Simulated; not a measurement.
# The network of 80SiO₂–20Na₂O (mol %) glass

An 80SiO₂–20Na₂O (mol %) glass at 2.38 g/cm³. 165 atoms were held at 4500 K as a melt, then quenched to 300 K at 20 K/ps, with the pair potential of Pedone and co-workers (2006). After that the atoms were relaxed with RPBE in the fixed cell. The density was set from the start. At this density RPBE finds a pressure of 1.7 GPa: the cell would rather grow.

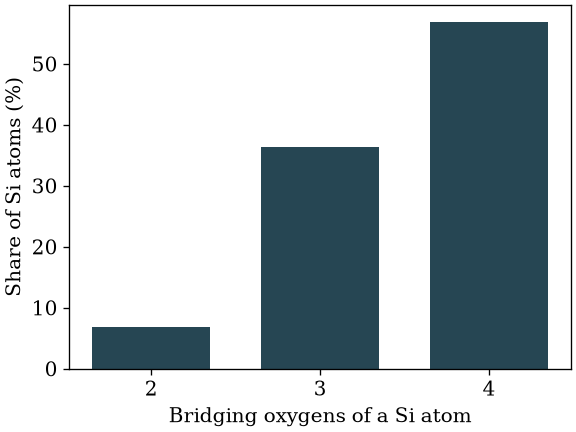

All 44 Si atoms have four oxygen neighbours. Bonds to Na aren't counted here. An oxygen bridges where it is bound to two or more Si atoms: 77 of the 99 oxygens do, 22 hang on one such atom. On average a Si atom has 3.50 bridging oxygens. The composition alone fixes this mean: with 99 oxygens for 44 fourfold Si atoms and no oxygen left over, it has to be 8 − 2 × 99/44 = 3.50. The spread about it is the melt's doing. Neighbouring units (each a Si atom with its oxygens) share one corner each, never an edge.

Unless a measurement is named, the values are calculated.

Run time: 4.1 min on 4 threads of AMD EPYC 9R45 (Zen 5), shared host (relaxation of atoms, RPBE, Na2Si4O9, 165 atoms, k-mesh 1×1×1, cutoff 420 eV).
